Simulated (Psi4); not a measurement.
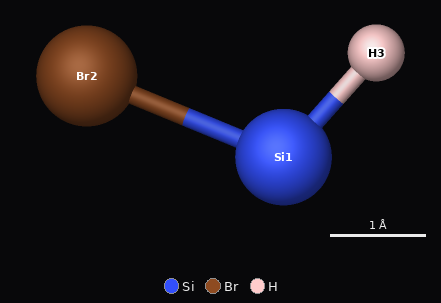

*The structure as given in the input (ball-and-stick view, seen on its broad side; atoms are numbered from 1 in the order of the input).*

# Run report: SiHBr, geometry relaxation (part 1 of 3)

The run: geometry relaxation of SiHBr, SMILES [SiH]Br. Method and program: B3LYP/cc-pVTZ, RKS (Psi4 1.11).

The geometry comes from this level: UFF from SMILES.

## Log
```
gradient() will perform analytic gradient computation.

   => Loading Basis Set <=

    Name: CC-PVTZ
    Role: ORBITAL
    Keyword: BASIS

         ---------------------------------------------------------
                                   SCF
                              RKS Reference
                        1 Threads,   1525 MiB Core
         ---------------------------------------------------------

  ==> Geometry <==

    Molecular point group: c1
    Full point group: Cs

    Geometry (in Angstrom), charge = 0, multiplicity = 1:

       Center              X                  Y                   Z               Mass
    ------------   -----------------  -----------------  -----------------  -----------------
         SI          -1.508952614064     0.655037091373     0.000000000000    27.976926534650
         BR           0.566884385936    -0.226729908627     0.000000000000    78.918337600000
         H           -2.502137614064    -0.429416908627     0.000000000000     1.007825032230

  Running in c1 symmetry.

  Rotational constants: A =      9.17849  B =      0.15355  C =      0.15103 [cm^-1]
  Rotational constants: A = 275164.17194  B =   4603.44811  C =   4527.70048 [MHz]
  Nuclear repulsion =  126.029304346996412

  Charge       = 0
  Multiplicity = 1
  Electrons    = 50
  Nalpha       = 25
  Nbeta        = 25

  ==> Algorithm <==

  SCF Algorithm Type is DF.
  DIIS enabled.
  MOM disabled.
  Fractional occupation disabled.
  Guess Type is SAD.
  Energy threshold   = 1.00e-08
  Density threshold  = 1.00e-08
  Integral threshold = 1.00e-12

  ==> Primary Basis <==

  Basis Set: CC-PVTZ
    Blend: CC-PVTZ
    Number of shells: 33
    Number of basis functions: 91
    Number of Cartesian functions: 103
    Spherical Harmonics?: true
    Max angular momentum: 3

  ==> DFT Potential <==

   => LibXC <=

    Version 7.1.2

   => Composite Functional: B3LYP <=

    B3LYP Hyb-GGA Exchange-Correlation Functional

    Deriv               =              1
    GGA                 =           TRUE
    Meta                =          FALSE

    Exchange Hybrid     =           TRUE
    MP2 Hybrid          =          FALSE

   => Exchange Functionals <=

    0.0800   Slater exchange
    0.7200         Becke 88

   => Exact (HF) Exchange <=

    0.2000               HF

   => Correlation Functionals <=

    0.1900   Vosko, Wilk & Nusair (VWN5_RPA)
    0.8100   Lee, Yang & Parr

   => LibXC Density Thresholds  <==

    XC_HYB_GGA_XC_B3LYP:  1.00E-15

   => Molecular Quadrature <=

    Radial Scheme          =       TREUTLER
    Pruning Scheme         =           NONE
    Nuclear Scheme         =       TREUTLER

    Blocking Scheme        =         OCTREE
    BS radius alpha        =              1
    Pruning alpha          =              1
    Radial Points          =             75
    Spherical Points       =            302
    Total Points           =          63875
    Total Blocks           =            555
    Max Points             =            256
    Max Functions          =             91
    Weights Tolerance      =       1.00E-15

   => Loading Basis Set <=

    Name: (CC-PVTZ AUX)
    Role: JKFIT
    Keyword: DF_BASIS_SCF

  ==> Integral Setup <==

  DFHelper Memory: AOs need 0.025 GiB; user supplied 0.964 GiB.
  SCF_SUBTYPE=INCORE selected. In-core MEM_DF algorithm will be used.
  Using in-core AOs.

  ==> MemDFJK: Density-Fitted J/K Matrices <==

    J tasked:                   Yes
    K tasked:                   Yes
    wK tasked:                   No
    Memory [MiB]:               987
    Algorithm:                 Core
    Schwarz Cutoff:           1E-12
    Mask sparsity (%):       0.0000
    Fitting Condition:        1E-10

   => Auxiliary Basis Set <=

  Basis Set: (CC-PVTZ AUX)
    Blend: CC-PVTZ-JKFIT
    Number of shells: 98
    Number of basis functions: 358
    Number of Cartesian functions: 449
    Spherical Harmonics?: true
    Max angular momentum: 4

  Cached 100.0% of DFT collocation blocks in 0.154 [GiB].

  Minimum eigenvalue in the overlap matrix is 3.7447319048E-03.
  Reciprocal condition number of the overlap matrix is 8.8618864390E-04.
    Using symmetric orthogonalization.

  ==> Pre-Iterations <==

  SCF Guess: Superposition of Atomic Densities via on-the-fly atomic UHF (no occupation information).

   -------------------------
    Irrep   Nso     Nmo
   -------------------------
     A         91      91
   -------------------------
    Total      91      91
   -------------------------

  ==> Iterations <==

                           Total Energy        Delta E     RMS |[F,P]|

   @DF-RKS iter SAD: -2862.62002401714017   -2.86262e+03   0.00000e+00
   @DF-RKS iter   1: -2864.05213919479002   -1.43212e+00   1.31562e-02 DIIS/ADIIS
   @DF-RKS iter   2: -2863.93577350088572    1.16366e-01   1.32131e-02 DIIS/ADIIS
   @DF-RKS iter   3: -2864.30243798697666   -3.66664e-01   2.25224e-03 DIIS/ADIIS
   @DF-RKS iter   4: -2864.33597462122634   -3.35366e-02   4.71551e-04 DIIS/ADIIS
   @DF-RKS iter   5: -2864.33695886374971   -9.84243e-04   1.64115e-04 DIIS/ADIIS
   @DF-RKS iter   6: -2864.33710295726860   -1.44094e-04   9.50494e-06 DIIS
   @DF-RKS iter   7: -2864.33710370490280   -7.47634e-07   4.61239e-06 DIIS
   @DF-RKS iter   8: -2864.33710382031404   -1.15411e-07   1.23424e-06 DIIS
   @DF-RKS iter   9: -2864.33710382960135   -9.28731e-09   1.98562e-07 DIIS
   @DF-RKS iter  10: -2864.33710382989375   -2.92403e-10   2.44265e-08 DIIS
   @DF-RKS iter  11: -2864.33710382990057   -6.82121e-12   5.96502e-09 DIIS
  Energy and wave function converged.

  ==> Post-Iterations <==

   Electrons on quadrature grid:
      Ntotal   =   50.0000013434 ; deviation = 1.343e-06

    Orbital Energies [Eh]
    ---------------------

    Doubly Occupied:

       1A   -482.869224     2A    -66.189027     3A    -62.517578
       4A    -56.332283     5A    -56.331327     6A    -56.330284
       7A     -8.705931     8A     -6.530463     9A     -6.527188
      10A     -6.523920    11A     -5.326805    12A     -3.689055
      13A     -3.684495    14A     -3.679509    15A     -2.647049
      16A     -2.646385    17A     -2.643809    18A     -2.641126
      19A     -2.640753    20A     -0.787159    21A     -0.513271
      22A     -0.379173    23A     -0.326946    24A     -0.321949
      25A     -0.238345

    Virtual:

      26A     -0.120026    27A     -0.022229    28A      0.048001
      29A      0.133828    30A      0.169779    31A      0.179423
      32A      0.185267    33A      0.187870    34A      0.192808
      35A      0.230897    36A      0.241298    37A      0.263725
      38A      0.276892    39A      0.319170    40A      0.358689
      41A      0.375468    42A      0.396675    43A      0.462670
      44A      0.507605    45A      0.523766    46A      0.545122
      47A      0.760928    48A      0.771650    49A      0.851795
      50A      0.919572    51A      0.920463    52A      0.941262
      53A      0.947699    54A      0.965622    55A      0.985156
      56A      1.072842    57A      1.128914    58A      1.142398
      59A      1.203056    60A      1.257600    61A      1.262354
      62A      1.451485    63A      1.474822    64A      1.476130
      65A      1.524205    66A      1.542462    67A      1.600719
      68A      1.609010    69A      1.646696    70A      1.736403
      71A      1.737391    72A      1.743390    73A      1.784986
      74A      1.811848    75A      1.907080    76A      1.909245
      77A      2.052143    78A      2.158085    79A      2.172053
      80A      2.342727    81A      2.881053    82A      3.101734
      83A      3.271460    84A      3.298197    85A      3.374529
      86A      3.487156    87A      3.549805    88A      3.896839
      89A      3.918240    90A      3.971808    91A      4.663414

    Final Occupation by Irrep:
              A
    DOCC [    25 ]
    NA   [    25 ]
    NB   [    25 ]

  @DF-RKS Final Energy: -2864.33710382990057

   => Energetics <=

    Nuclear Repulsion Energy =            126.0293043469964118
    One-Electron Energy =               -4234.9747039768353716
    Two-Electron Energy =                1335.1699253199576560
    DFT Exchange-Correlation Energy =     -90.5616295200192951
    Empirical Dispersion Energy =           0.0000000000000000
    VV10 Nonlocal Energy =                  0.0000000000000000
    Total Energy =                      -2864.3371038299005704

Computation Completed

Properties will be evaluated at   0.000000,   0.000000,   0.000000 [a0]

Properties computed using the SCF density matrix

 Multipole Moments:

 ------------------------------------------------------------------------------------
     Multipole            Electronic (a.u.)      Nuclear  (a.u.)        Total (a.u.)
 ------------------------------------------------------------------------------------

 L = 1.  Multiply by 2.5417464519 to convert [e a0] to [Debye]
 Dipole X            :          6.7646446           -7.1554871           -0.3908425
 Dipole Y            :         -1.5809629            1.5222794           -0.0586835
 Dipole Z            :          0.0000000            0.0000000            0.0000000
 Magnitude           :                                                    0.3952235

 ------------------------------------------------------------------------------------

	total time  =          4 seconds =       0.07 minutes

         ------------------------------------------------------------
                                   SCF GRAD
         ------------------------------------------------------------

  ==> Geometry <==

    Molecular point group: c1
    Full point group: Cs

    Geometry (in Angstrom), charge = 0, multiplicity = 1:

       Center              X                  Y                   Z               Mass
    ------------   -----------------  -----------------  -----------------  -----------------
         SI          -1.508952614064     0.655037091373     0.000000000000    27.976926534650
         BR           0.566884385936    -0.226729908627     0.000000000000    78.918337600000
         H           -2.502137614064    -0.429416908627     0.000000000000     1.007825032230

  Nuclear repulsion =  126.029304346996412

  ==> Basis Set <==

  Basis Set: CC-PVTZ
    Blend: CC-PVTZ
    Number of shells: 33
    Number of basis functions: 91
    Number of Cartesian functions: 103
    Spherical Harmonics?: true
    Max angular momentum: 3

  ==> DFJKGrad: Density-Fitted SCF Gradients <==

    Gradient:                    1
    J tasked:                  Yes
    K tasked:                  Yes
    wK tasked:                  No
    Integrals threads:           1
    Memory [MiB]:             1144
    Schwarz Cutoff:          1E-12
    Fitting Condition:       1E-10

   => Auxiliary Basis Set <=

  Basis Set: (CC-PVTZ AUX)
    Blend: CC-PVTZ-JKFIT
    Number of shells: 98
    Number of basis functions: 358
    Number of Cartesian functions: 449
    Spherical Harmonics?: true
    Max angular momentum: 4

   => Molecular Quadrature <=

    Radial Scheme          =       TREUTLER
    Pruning Scheme         =           NONE
    Nuclear Scheme         =       TREUTLER

    Blocking Scheme        =         OCTREE
    BS radius alpha        =              1
    Pruning alpha          =              1
    Radial Points          =             75
    Spherical Points       =            302
    Total Points           =          63875
    Total Blocks           =            555
    Max Points             =            256
    Max Functions          =             91
    Weights Tolerance      =       1.00E-15

  -Total Gradient:
     Atom            X                  Y                   Z
    ------   -----------------  -----------------  -----------------
       1       -0.004217621715    -0.036302283979     0.000000000000
       2        0.001731609856     0.010367044275     0.000000000000
       3        0.002497854943     0.025932409735    -0.000000000000

	total time  =          2 seconds =       0.03 minutes

    			-----------------------------------------

    			 OPTKING 3.0: for geometry optimizations

    			        with contributions from

    			-----------------------------------------

	                            ===> Fragment 1 <==

	 Z (Atomic Numbers)          Masses                          Geom
	      14.000000            27.976927         -2.85150718  1.23784070  0.00000000
	      35.000000            78.918338          1.07125623 -0.42845743  0.00000000
	       1.000000             1.007825         -4.72835482 -0.81148035  0.00000000

	 - Coordinate -           - BOHR/RAD -       - ANG/DEG -
	 R(1,2)           =         4.261997           2.255352
	 R(1,3)           =         2.778898           1.470529
	 B(2,1,3)         =         1.910612         109.470010

	        --- Internal Coordinate Step in ANG or DEG, aJ/ANG or AJ/DEG ---
	-------------------------------------------------------------------------------
	           Coordinate      Previous         Force          Change          New
	           ----------      --------        ------          ------        ------
	               R(1,2)       2.25535        0.02030        0.00735       2.26270
	               R(1,3)       1.47053        0.17143        0.05633       1.52686
	             B(2,1,3)     109.47001       -0.00331      -14.40906      95.06095
	-------------------------------------------------------------------------------

	                                 ==> Convergence Check <==

	Measures of convergence in internal coordinates in au.

	Criteria marked as inactive (o), active & met (*), and active & unmet ( ).

	----------------------------------------------------------------------------------------------~
	   Step    Total Energy     Delta E     Max Force     RMS Force      Max Disp      RMS Disp   ~
	----------------------------------------------------------------------------------------------~
	  Convergence Criteria     1.00e-06 *    3.00e-04 *             o    1.20e-03 *             o~
	----------------------------------------------------------------------------------------------~
	     1   -2864.33710383   -2.86e+03      4.36e-02      2.79e-02 o    2.51e-01      1.58e-01 o  ~
	----------------------------------------------------------------------------------------------

Next Geometry in Ang
	Fragment 1 (Ang)

	   Si  -1.5352484873   0.7808264846   0.0000000000
	   Br   0.4610740780  -0.2843105246   0.0000000000
	    H  -2.3700314329  -0.4976256859   0.0000000000

    Structure for next step:
    Molecular point group: c1
    Full point group: Cs

    Geometry (in Angstrom), charge = 0, multiplicity = 1:

    SI          -1.452276707035     0.790962509371     0.000000000000
    BR           0.544045858220    -0.274174499755     0.000000000000
    H           -2.287059652702    -0.487489661056     0.000000000000

gradient() will perform analytic gradient computation.

  ==> Geometry <==

    Molecular point group: c1
    Full point group: Cs

    Geometry (in Angstrom), charge = 0, multiplicity = 1:

       Center              X                  Y                   Z               Mass
    ------------   -----------------  -----------------  -----------------  -----------------
         SI          -1.452276707035     0.790962509371     0.000000000000    27.976926534650
         BR           0.544045858220    -0.274174499755     0.000000000000    78.918337600000
         H           -2.287059652702    -0.487489661056     0.000000000000     1.007825032230

  Running in c1 symmetry.

  Rotational constants: A =      7.52873  B =      0.15455  C =      0.15145 [cm^-1]
  Rotational constants: A = 225705.68404  B =   4633.42579  C =   4540.22132 [MHz]
  Nuclear repulsion =  125.971749221523396

  Charge       = 0
  Multiplicity = 1
  Electrons    = 50
  Nalpha       = 25
  Nbeta        = 25

  ==> Algorithm <==

  SCF Algorithm Type is DF.
  DIIS enabled.
  MOM disabled.
  Fractional occupation disabled.
  Guess Type is READ.
  Energy threshold   = 1.00e-08
  Density threshold  = 1.00e-08
  Integral threshold = 1.00e-12

   => Molecular Quadrature <=

    Radial Scheme          =       TREUTLER
    Pruning Scheme         =           NONE
    Nuclear Scheme         =       TREUTLER
```

Time and hardware: the Psi4 run behind this (3 atoms in its input) needed 21 s on one thread of Intel Xeon 6975P-C (Granite Rapids). The host was shared with other jobs, which can slow a run.
